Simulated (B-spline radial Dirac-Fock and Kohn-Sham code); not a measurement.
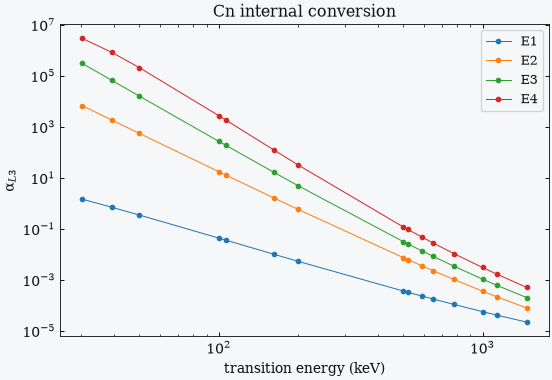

**Figure.** L3-subshell internal conversion coefficients against transition energy, at the marked points and joined by straight lines (also across edges). The figure is for copernicium (Z = 112). Method: a Dirac–Hartree–Slater potential of the neutral atom, no hole, surface-current nucleus (computed with a B-spline radial atomic code).

Summarise the result.

E1 goes from 1.44 at 30.3 keV to 2.17 × 10⁻⁵ at 1470 keV; E2 goes from 6660 at 30.3 keV to 7.79 × 10⁻⁵ at 1470 keV; E3 goes from 302000 at 30.3 keV to 1.99 × 10⁻⁴ at 1470 keV; E4 goes from 2.89 × 10⁶ at 30.3 keV to 4.99 × 10⁻⁴ at 1470 keV.
